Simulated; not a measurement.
**Molecular dynamics of WH3O3F3 (part 1 of 4)**

System: WH3O3F3.
Method: RKS PBE/def2-SVP.

It belongs to a series of runs on one base structure; here: dynamics from the start. Figures and captions count atoms from 1; the log counts them from 0 in places.

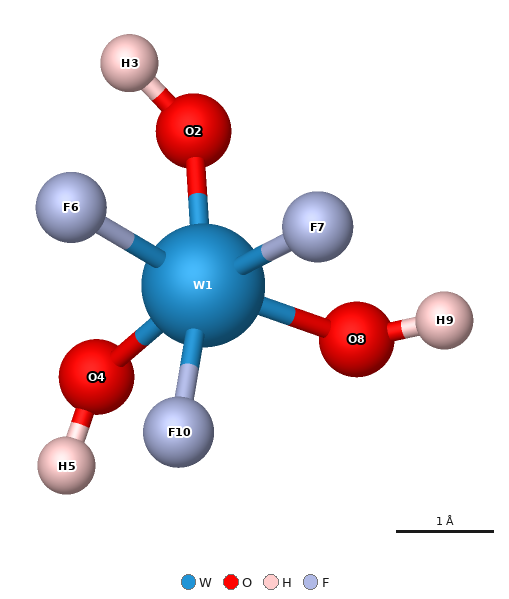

Figure 1. The starting structure (ball-and-stick view, seen at a tilt; atoms are numbered from 1 in the order of the input). Sticks mark near contacts.

## The input
```yaml
crystal:
  periodic: [false, false, false]
  atoms:
    - { symbol: W, position_ang: [0.068568, -0.253555, 0.180722] }
    - { symbol: O, position_ang: [-0.158494, -0.07181, 2.049076] }
    - { symbol: H, position_ang: [-0.293016, 0.770562, 2.523124] }
    - { symbol: O, position_ang: [1.950662, -0.113337, 0.296907] }
    - { symbol: H, position_ang: [2.563693, -0.092145, -0.462145] }
    - { symbol: F, position_ang: [-0.341019, 1.601613, 0.151819] }
    - { symbol: F, position_ang: [-1.753795, -0.509531, -0.292212] }
    - { symbol: O, position_ang: [0.104502, -2.141894, 0.269741] }
    - { symbol: H, position_ang: [-0.671977, -2.727417, 0.188255] }
    - { symbol: F, position_ang: [0.370075, -0.062886, -1.685586] }
basis:
  gaussian: { orbitals: def2-SVP }
hamiltonian:
  xc: pbe
md:
  timestep: 0.25
  n_steps: 100
  ensemble: nve
  temperature: 400.0
  initial_velocities: maxwell_boltzmann
  seed: 842766
  masses: [{ species: H, mass: 2.014 }]
```

Run on 2 threads of Arm Neoverse V1, 24 GiB of memory available, shared host.

Launch command:
```bash
dft run input.yaml --threads 2 --pin off --max-ram 3072MiB --backend cpu --events-out ev --progress --plain --runs-dir out
```

## The program's output
```
Engine: dft, aarch64-unknown-linux-gnu
Functional definition: PBE
  parameter kappa = 0.804
  parameter beta = 0.06672455060314922
  exchange = pbe_x(kappa = kappa, mu = beta*pi^2/3)
  correlation = pbe_c(beta = beta)
1354 factors; their error is unknown
mean field evaluation 1: about -16126.7744 eV, gradient 1.1e2 eV
mean field evaluation 2: about -15829.0127 eV, gradient 3.5e2 eV
mean field evaluation 4: about -16145.6867 eV, gradient 4.9e1 eV
mean field evaluation 8: about -16149.8694 eV, gradient 2.0e-1 eV
mean field evaluation 16: about -16149.8039 eV, gradient 8.9e-4 eV
mean field -16149.80393534 eV, -593.4943478933 hartree, gradient 4.2e-5 eV, S^2 0.000000; 0 other end points of the search recorded, 0 dependent functions left out
the calculation of the forces begins
reference -16149.80400823 eV, -593.4943505721 hartree; 34, 34 occupied and 97, 97 virtual orbitals, 1354 factors
md step     0: t =     0.00 fs  T =   400.0 K  F+E_penalty+E_count = -16149.80393534 eV  E_kin = 0.413632 eV  conserved = -16149.39030334 eV  (31 SCF iters)
these checks for a lower state are left out or cut short: starts, cluster_reference, orbital_swaps, neighbouring_geometries, increment
1354 factors; their error is unknown
mean field -16149.80199968 eV, -593.4942767592 hartree, gradient 1.7e-5 eV, S^2 0.000000; 0 other end points of the search recorded, 0 dependent functions left out
the calculation of the forces begins
reference -16149.80207254 eV, -593.4942794368 hartree; 34, 34 occupied and 97, 97 virtual orbitals, 1354 factors
md step     1: t =     0.25 fs  T =   398.1 K  F+E_penalty+E_count = -16149.80199968 eV  E_kin = 0.411712 eV  conserved = -16149.39028722 eV  (32 SCF iters)
[... from here on the SCF iterations and repeated set-up lines of each step are left out, up to the last step ...]
md step     2: t =     0.50 fs  T =   392.7 K  F+E_penalty+E_count = -16149.79637580 eV  E_kin = 0.406117 eV  conserved = -16149.39025863 eV  (32 SCF iters)
md step     3: t =     0.75 fs  T =   384.2 K  F+E_penalty+E_count = -16149.78748563 eV  E_kin = 0.397265 eV  conserved = -16149.39022048 eV  (32 SCF iters)
md step     4: t =     1.00 fs  T =   373.0 K  F+E_penalty+E_count = -16149.77590799 eV  E_kin = 0.385732 eV  conserved = -16149.39017556 eV  (32 SCF iters)
md step     5: t =     1.25 fs  T =   359.9 K  F+E_penalty+E_count = -16149.76233177 eV  E_kin = 0.372205 eV  conserved = -16149.39012721 eV  (32 SCF iters)
md step     6: t =     1.50 fs  T =   345.6 K  F+E_penalty+E_count = -16149.74750780 eV  E_kin = 0.357430 eV  conserved = -16149.39007822 eV  (32 SCF iters)
md step     7: t =     1.75 fs  T =   330.9 K  F+E_penalty+E_count = -16149.73220503 eV  E_kin = 0.342174 eV  conserved = -16149.39003085 eV  (32 SCF iters)
md step     8: t =     2.00 fs  T =   316.4 K  F+E_penalty+E_count = -16149.71717157 eV  E_kin = 0.327184 eV  conserved = -16149.38998715 eV  (32 SCF iters)
md step     9: t =     2.25 fs  T =   302.8 K  F+E_penalty+E_count = -16149.70310084 eV  E_kin = 0.313152 eV  conserved = -16149.38994865 eV  (32 SCF iters)
md step    10: t =     2.50 fs  T =   290.8 K  F+E_penalty+E_count = -16149.69060435 eV  E_kin = 0.300687 eV  conserved = -16149.38991694 eV  (32 SCF iters)
md step    11: t =     2.75 fs  T =   280.7 K  F+E_penalty+E_count = -16149.68018873 eV  E_kin = 0.290296 eV  conserved = -16149.38989275 eV  (32 SCF iters)
md step    12: t =     3.00 fs  T =   273.1 K  F+E_penalty+E_count = -16149.67224013 eV  E_kin = 0.282363 eV  conserved = -16149.38987698 eV  (32 SCF iters)
md step    13: t =     3.25 fs  T =   268.0 K  F+E_penalty+E_count = -16149.66701143 eV  E_kin = 0.277142 eV  conserved = -16149.38986974 eV  (32 SCF iters)
md step    14: t =     3.50 fs  T =   265.7 K  F+E_penalty+E_count = -16149.66461618 eV  E_kin = 0.274745 eV  conserved = -16149.38987147 eV  (31 SCF iters)
md step    15: t =     3.75 fs  T =   266.1 K  F+E_penalty+E_count = -16149.66502493 eV  E_kin = 0.275143 eV  conserved = -16149.38988226 eV  (32 SCF iters)
md step    16: t =     4.00 fs  T =   269.0 K  F+E_penalty+E_count = -16149.66806600 eV  E_kin = 0.278165 eV  conserved = -16149.38990148 eV  (32 SCF iters)
md step    17: t =     4.25 fs  T =   274.2 K  F+E_penalty+E_count = -16149.67343163 eV  E_kin = 0.283503 eV  conserved = -16149.38992867 eV  (32 SCF iters)
md step    18: t =     4.50 fs  T =   281.1 K  F+E_penalty+E_count = -16149.68068712 eV  E_kin = 0.290724 eV  conserved = -16149.38996298 eV  (32 SCF iters)
md step    19: t =     4.75 fs  T =   289.4 K  F+E_penalty+E_count = -16149.68928536 eV  E_kin = 0.299282 eV  conserved = -16149.39000343 eV  (35 SCF iters)
md step    20: t =     5.00 fs  T =   298.4 K  F+E_penalty+E_count = -16149.69858566 eV  E_kin = 0.308537 eV  conserved = -16149.39004823 eV  (32 SCF iters)
md step    21: t =     5.25 fs  T =   307.3 K  F+E_penalty+E_count = -16149.70787949 eV  E_kin = 0.317784 eV  conserved = -16149.39009568 eV  (32 SCF iters)
md step    22: t =     5.50 fs  T =   315.5 K  F+E_penalty+E_count = -16149.71642074 eV  E_kin = 0.326277 eV  conserved = -16149.39014367 eV  (33 SCF iters)
md step    23: t =     5.75 fs  T =   322.3 K  F+E_penalty+E_count = -16149.72346188 eV  E_kin = 0.333272 eV  conserved = -16149.39018951 eV  (33 SCF iters)
md step    24: t =     6.00 fs  T =   326.9 K  F+E_penalty+E_count = -16149.72829582 eV  E_kin = 0.338066 eV  conserved = -16149.39023026 eV  (32 SCF iters)
md step    25: t =     6.25 fs  T =   328.8 K  F+E_penalty+E_count = -16149.73030152 eV  E_kin = 0.340039 eV  conserved = -16149.39026290 eV  (33 SCF iters)
md step    26: t =     6.50 fs  T =   327.5 K  F+E_penalty+E_count = -16149.72899186 eV  E_kin = 0.338707 eV  conserved = -16149.39028491 eV  (32 SCF iters)
md step    27: t =     6.75 fs  T =   322.8 K  F+E_penalty+E_count = -16149.72405849 eV  E_kin = 0.333765 eV  conserved = -16149.39029319 eV  (32 SCF iters)
md step    28: t =     7.00 fs  T =   314.4 K  F+E_penalty+E_count = -16149.71541363 eV  E_kin = 0.325128 eV  conserved = -16149.39028546 eV  (32 SCF iters)
md step    29: t =     7.25 fs  T =   302.6 K  F+E_penalty+E_count = -16149.70322056 eV  E_kin = 0.312960 eV  conserved = -16149.39026087 eV  (33 SCF iters)
md step    30: t =     7.50 fs  T =   287.9 K  F+E_penalty+E_count = -16149.68790745 eV  E_kin = 0.297688 eV  conserved = -16149.39021975 eV  (32 SCF iters)
md step    31: t =     7.75 fs  T =   270.8 K  F+E_penalty+E_count = -16149.67016085 eV  E_kin = 0.279997 eV  conserved = -16149.39016395 eV  (33 SCF iters)
md step    32: t =     8.00 fs  T =   252.2 K  F+E_penalty+E_count = -16149.65089426 eV  E_kin = 0.260797 eV  conserved = -16149.39009703 eV  (32 SCF iters)
md step    33: t =     8.25 fs  T =   233.2 K  F+E_penalty+E_count = -16149.63119060 eV  E_kin = 0.241166 eV  conserved = -16149.39002412 eV  (33 SCF iters)
md step    34: t =     8.50 fs  T =   214.9 K  F+E_penalty+E_count = -16149.61222062 eV  E_kin = 0.222269 eV  conserved = -16149.38995153 eV  (32 SCF iters)
md step    35: t =     8.75 fs  T =   198.5 K  F+E_penalty+E_count = -16149.59514333 eV  E_kin = 0.205257 eV  conserved = -16149.38988604 eV  (33 SCF iters)
md step    36: t =     9.00 fs  T =   184.9 K  F+E_penalty+E_count = -16149.58099899 eV  E_kin = 0.191165 eV  conserved = -16149.38983442 eV  (32 SCF iters)
md step    37: t =     9.25 fs  T =   174.8 K  F+E_penalty+E_count = -16149.57060613 eV  E_kin = 0.180804 eV  conserved = -16149.38980201 eV  (32 SCF iters)
md step    38: t =     9.50 fs  T =   168.9 K  F+E_penalty+E_count = -16149.56447784 eV  E_kin = 0.174686 eV  conserved = -16149.38979228 eV  (32 SCF iters)
md step    39: t =     9.75 fs  T =   167.3 K  F+E_penalty+E_count = -16149.56276826 eV  E_kin = 0.172962 eV  conserved = -16149.38980618 eV  (31 SCF iters)
md step    40: t =    10.00 fs  T =   169.6 K  F+E_penalty+E_count = -16149.56525750 eV  E_kin = 0.175415 eV  conserved = -16149.38984205 eV  (32 SCF iters)
md step    41: t =    10.25 fs  T =   175.5 K  F+E_penalty+E_count = -16149.57137733 eV  E_kin = 0.181481 eV  conserved = -16149.38989585 eV  (33 SCF iters)
md step    42: t =    10.50 fs  T =   184.0 K  F+E_penalty+E_count = -16149.58027372 eV  E_kin = 0.190312 eV  conserved = -16149.38996186 eV  (32 SCF iters)
md step    43: t =    10.75 fs  T =   194.2 K  F+E_penalty+E_count = -16149.59089634 eV  E_kin = 0.200863 eV  conserved = -16149.39003317 eV  (32 SCF iters)
md step    44: t =    11.00 fs  T =   205.0 K  F+E_penalty+E_count = -16149.60210379 eV  E_kin = 0.212001 eV  conserved = -16149.39010310 eV  (32 SCF iters)
md step    45: t =    11.25 fs  T =   215.3 K  F+E_penalty+E_count = -16149.61276907 eV  E_kin = 0.222603 eV  conserved = -16149.39016566 eV  (32 SCF iters)
md step    46: t =    11.50 fs  T =   224.0 K  F+E_penalty+E_count = -16149.62187455 eV  E_kin = 0.231658 eV  conserved = -16149.39021614 eV  (32 SCF iters)
md step    47: t =    11.75 fs  T =   230.5 K  F+E_penalty+E_count = -16149.62858688 eV  E_kin = 0.238335 eV  conserved = -16149.39025148 eV  (32 SCF iters)
md step    48: t =    12.00 fs  T =   234.1 K  F+E_penalty+E_count = -16149.63230710 eV  E_kin = 0.242037 eV  conserved = -16149.39027031 eV  (32 SCF iters)
md step    49: t =    12.25 fs  T =   234.4 K  F+E_penalty+E_count = -16149.63269479 eV  E_kin = 0.242422 eV  conserved = -16149.39027277 eV  (32 SCF iters)
md step    50: t =    12.50 fs  T =   231.5 K  F+E_penalty+E_count = -16149.62966839 eV  E_kin = 0.239408 eV  conserved = -16149.39026020 eV  (32 SCF iters)
md step    51: t =    12.75 fs  T =   225.5 K  F+E_penalty+E_count = -16149.62338613 eV  E_kin = 0.233151 eV  conserved = -16149.39023486 eV  (32 SCF iters)
md step    52: t =    13.00 fs  T =   216.6 K  F+E_penalty+E_count = -16149.61421258 eV  E_kin = 0.224013 eV  conserved = -16149.39019950 eV  (33 SCF iters)
md step    53: t =    13.25 fs  T =   205.5 K  F+E_penalty+E_count = -16149.60267635 eV  E_kin = 0.212519 eV  conserved = -16149.39015695 eV  (32 SCF iters)
md step    54: t =    13.50 fs  T =   192.7 K  F+E_penalty+E_count = -16149.58942418 eV  E_kin = 0.199314 eV  conserved = -16149.39011033 eV  (32 SCF iters)
md step    55: t =    13.75 fs  T =   179.0 K  F+E_penalty+E_count = -16149.57517389 eV  E_kin = 0.185111 eV  conserved = -16149.39006243 eV  (32 SCF iters)
md step    56: t =    14.00 fs  T =   165.0 K  F+E_penalty+E_count = -16149.56067068 eV  E_kin = 0.170655 eV  conserved = -16149.39001574 eV  (32 SCF iters)
md step    57: t =    14.25 fs  T =   151.5 K  F+E_penalty+E_count = -16149.54664706 eV  E_kin = 0.156675 eV  conserved = -16149.38997200 eV  (32 SCF iters)
md step    58: t =    14.50 fs  T =   139.1 K  F+E_penalty+E_count = -16149.53378987 eV  E_kin = 0.143856 eV  conserved = -16149.38993338 eV  (32 SCF iters)
md step    59: t =    14.75 fs  T =   128.4 K  F+E_penalty+E_count = -16149.52271045 eV  E_kin = 0.132809 eV  conserved = -16149.38990109 eV  (33 SCF iters)
md step    60: t =    15.00 fs  T =   120.0 K  F+E_penalty+E_count = -16149.51392248 eV  E_kin = 0.124046 eV  conserved = -16149.38987612 eV  (32 SCF iters)
md step    61: t =    15.25 fs  T =   114.1 K  F+E_penalty+E_count = -16149.50782440 eV  E_kin = 0.117965 eV  conserved = -16149.38985912 eV  (32 SCF iters)
md step    62: t =    15.50 fs  T =   111.1 K  F+E_penalty+E_count = -16149.50468699 eV  E_kin = 0.114836 eV  conserved = -16149.38985071 eV  (35 SCF iters)
md step    63: t =    15.75 fs  T =   111.0 K  F+E_penalty+E_count = -16149.50464468 eV  E_kin = 0.114794 eV  conserved = -16149.38985088 eV  (32 SCF iters)
md step    64: t =    16.00 fs  T =   113.9 K  F+E_penalty+E_count = -16149.50769252 eV  E_kin = 0.117833 eV  conserved = -16149.38985996 eV  (32 SCF iters)
md step    65: t =    16.25 fs  T =   119.7 K  F+E_penalty+E_count = -16149.51368508 eV  E_kin = 0.123808 eV  conserved = -16149.38987755 eV  (32 SCF iters)
md step    66: t =    16.50 fs  T =   128.1 K  F+E_penalty+E_count = -16149.52234122 eV  E_kin = 0.132438 eV  conserved = -16149.38990329 eV  (32 SCF iters)
md step    67: t =    16.75 fs  T =   138.6 K  F+E_penalty+E_count = -16149.53325144 eV  E_kin = 0.143315 eV  conserved = -16149.38993604 eV  (32 SCF iters)
md step    68: t =    17.00 fs  T =   150.8 K  F+E_penalty+E_count = -16149.54589178 eV  E_kin = 0.155916 eV  conserved = -16149.38997530 eV  (32 SCF iters)
md step    69: t =    17.25 fs  T =   164.0 K  F+E_penalty+E_count = -16149.55963975 eV  E_kin = 0.169620 eV  conserved = -16149.39001963 eV  (32 SCF iters)
md step    70: t =    17.50 fs  T =   177.7 K  F+E_penalty+E_count = -16149.57379750 eV  E_kin = 0.183730 eV  conserved = -16149.39006716 eV  (33 SCF iters)
md step    71: t =    17.75 fs  T =   191.0 K  F+E_penalty+E_count = -16149.58762027 eV  E_kin = 0.197504 eV  conserved = -16149.39011577 eV  (32 SCF iters)
md step    72: t =    18.00 fs  T =   203.3 K  F+E_penalty+E_count = -16149.60035055 eV  E_kin = 0.210187 eV  conserved = -16149.39016326 eV  (32 SCF iters)
md step    73: t =    18.25 fs  T =   213.8 K  F+E_penalty+E_count = -16149.61125678 eV  E_kin = 0.221050 eV  conserved = -16149.39020677 eV  (32 SCF iters)
md step    74: t =    18.50 fs  T =   221.9 K  F+E_penalty+E_count = -16149.61967749 eV  E_kin = 0.229434 eV  conserved = -16149.39024324 eV  (32 SCF iters)
md step    75: t =    18.75 fs  T =   227.1 K  F+E_penalty+E_count = -16149.62506791 eV  E_kin = 0.234798 eV  conserved = -16149.39026983 eV  (32 SCF iters)
md step    76: t =    19.00 fs  T =   229.0 K  F+E_penalty+E_count = -16149.62704592 eV  E_kin = 0.236762 eV  conserved = -16149.39028362 eV  (32 SCF iters)
md step    77: t =    19.25 fs  T =   227.4 K  F+E_penalty+E_count = -16149.62543488 eV  E_kin = 0.235153 eV  conserved = -16149.39028235 eV  (32 SCF iters)
md step    78: t =    19.50 fs  T =   222.5 K  F+E_penalty+E_count = -16149.62029757 eV  E_kin = 0.230033 eV  conserved = -16149.39026480 eV  (32 SCF iters)
md step    79: t =    19.75 fs  T =   214.4 K  F+E_penalty+E_count = -16149.61195569 eV  E_kin = 0.221725 eV  conserved = -16149.39023066 eV  (32 SCF iters)
md step    80: t =    20.00 fs  T =   203.9 K  F+E_penalty+E_count = -16149.60099096 eV  E_kin = 0.210810 eV  conserved = -16149.39018123 eV  (32 SCF iters)
md step    81: t =    20.25 fs  T =   191.6 K  F+E_penalty+E_count = -16149.58822257 eV  E_kin = 0.198103 eV  conserved = -16149.39011963 eV  (32 SCF iters)
md step    82: t =    20.50 fs  T =   178.5 K  F+E_penalty+E_count = -16149.57465799 eV  E_kin = 0.184608 eV  conserved = -16149.39005007 eV  (32 SCF iters)
md step    83: t =    20.75 fs  T =   165.8 K  F+E_penalty+E_count = -16149.56142074 eV  E_kin = 0.171442 eV  conserved = -16149.38997866 eV  (32 SCF iters)
md step    84: t =    21.00 fs  T =   154.5 K  F+E_penalty+E_count = -16149.54965628 eV  E_kin = 0.159744 eV  conserved = -16149.38991216 eV  (35 SCF iters)
md step    85: t =    21.25 fs  T =   145.6 K  F+E_penalty+E_count = -16149.54042702 eV  E_kin = 0.150570 eV  conserved = -16149.38985713 eV  (32 SCF iters)
md step    86: t =    21.50 fs  T =   140.0 K  F+E_penalty+E_count = -16149.53460826 eV  E_kin = 0.144789 eV  conserved = -16149.38981946 eV  (32 SCF iters)
md step    87: t =    21.75 fs  T =   138.3 K  F+E_penalty+E_count = -16149.53279740 eV  E_kin = 0.142994 eV  conserved = -16149.38980333 eV  (32 SCF iters)
md step    88: t =    22.00 fs  T =   140.6 K  F+E_penalty+E_count = -16149.53524984 eV  E_kin = 0.145439 eV  conserved = -16149.38981055 eV  (32 SCF iters)
md step    89: t =    22.25 fs  T =   147.0 K  F+E_penalty+E_count = -16149.54185089 eV  E_kin = 0.152011 eV  conserved = -16149.38984033 eV  (32 SCF iters)
md step    90: t =    22.50 fs  T =   156.9 K  F+E_penalty+E_count = -16149.55212786 eV  E_kin = 0.162238 eV  conserved = -16149.38988941 eV  (32 SCF iters)
md step    91: t =    22.75 fs  T =   169.6 K  F+E_penalty+E_count = -16149.56530039 eV  E_kin = 0.175348 eV  conserved = -16149.38995258 eV  (32 SCF iters)
md step    92: t =    23.00 fs  T =   184.1 K  F+E_penalty+E_count = -16149.58036140 eV  E_kin = 0.190338 eV  conserved = -16149.39002339 eV  (32 SCF iters)
md step    93: t =    23.25 fs  T =   199.3 K  F+E_penalty+E_count = -16149.59617710 eV  E_kin = 0.206082 eV  conserved = -16149.39009483 eV  (32 SCF iters)
md step    94: t =    23.50 fs  T =   214.1 K  F+E_penalty+E_count = -16149.61159373 eV  E_kin = 0.221433 eV  conserved = -16149.39016111 eV  (32 SCF iters)
md step    95: t =    23.75 fs  T =   227.6 K  F+E_penalty+E_count = -16149.62553512 eV  E_kin = 0.235318 eV  conserved = -16149.39021686 eV  (32 SCF iters)
md step    96: t =    24.00 fs  T =   238.7 K  F+E_penalty+E_count = -16149.63708558 eV  E_kin = 0.246827 eV  conserved = -16149.39025849 eV  (32 SCF iters)
md step    97: t =    24.25 fs  T =   246.9 K  F+E_penalty+E_count = -16149.64554819 eV  E_kin = 0.255264 eV  conserved = -16149.39028384 eV  (33 SCF iters)
md step    98: t =    24.50 fs  T =   251.6 K  F+E_penalty+E_count = -16149.65047865 eV  E_kin = 0.260186 eV  conserved = -16149.39029269 eV  (32 SCF iters)
md step    99: t =    24.75 fs  T =   252.8 K  F+E_penalty+E_count = -16149.65169340 eV  E_kin = 0.261407 eV  conserved = -16149.39028594 eV  (32 SCF iters)
these checks for a lower state are left out or cut short: starts, cluster_reference, orbital_swaps, neighbouring_geometries, increment
1354 factors; their error is unknown
mean field -16149.64925770 eV, -593.4886635952 hartree, gradient 1.8e-5 eV, S^2 0.000000; 0 other end points of the search recorded, 0 dependent functions left out
the calculation of the forces begins
reference -16149.64933067 eV, -593.4886662765 hartree; 34, 34 occupied and 97, 97 virtual orbitals, 1354 factors
1354 factors; their error is unknown
mean field evaluation 832: about -16149.7175 eV, gradient 9.8e-2 eV
mean field -16149.64925770 eV, -593.4886635952 hartree, gradient 1.8e-5 eV, S^2 0.000000; 1 other end points of the search recorded, 0 dependent functions left out
the calculation of the forces begins
reference -16149.64933067 eV, -593.4886662765 hartree; 34, 34 occupied and 97, 97 virtual orbitals, 1354 factors
md step   100: t =    25.00 fs  T =   250.5 K  F+E_penalty+E_count = -16149.64925770 eV  E_kin = 0.258992 eV  conserved = -16149.39026545 eV  (35 SCF iters)
```

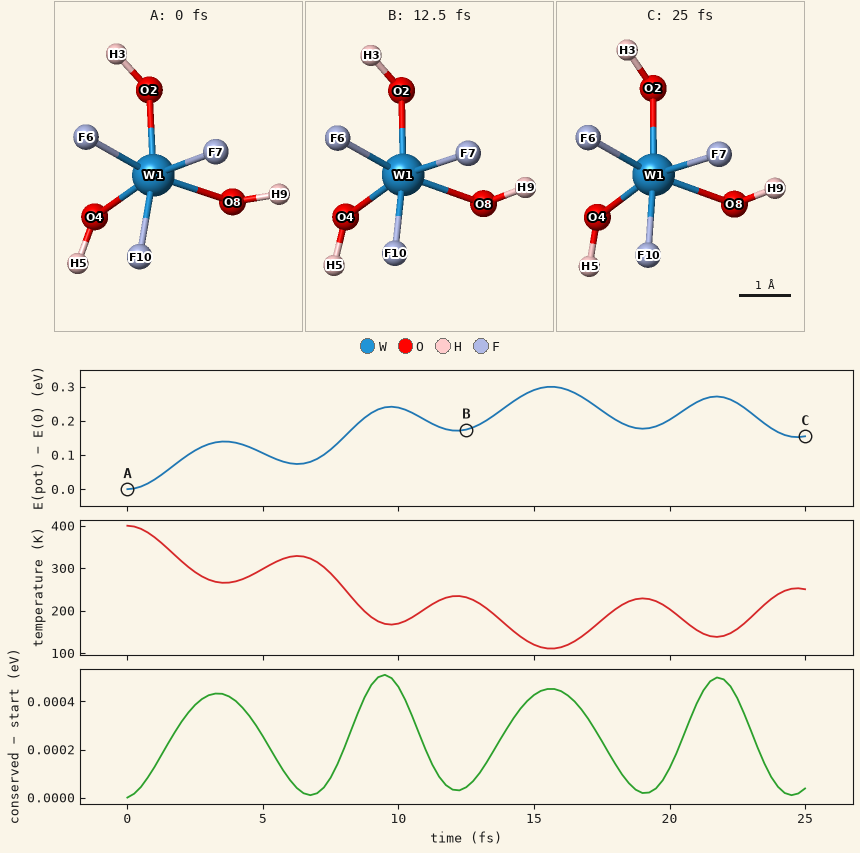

Figure 2. Frames of the molecular dynamics (ball-and-stick, seen on its broad side) above the curves, on which the letters mark them. The trajectory kept here has 101 frames over 25 fs. The temperature starts at 400 K, ranges from 111 to 400 K and averages 181 K over the second half. The potential energy ends 0.155 eV above its first value. The conserved quantity stays within 0.00051 eV. After an unweighted best fit of the last frame on the first, the root-mean-square displacement is 0.14 Å, and H9 has moved furthest (0.24 Å).

Cost: the PBE/def2-SVP dynamics run behind this (10 atoms in its input) took 6.1 min of wall time on 2 threads of Arm Neoverse V1. The machine was shared, so the time is rough. The program was a development build.
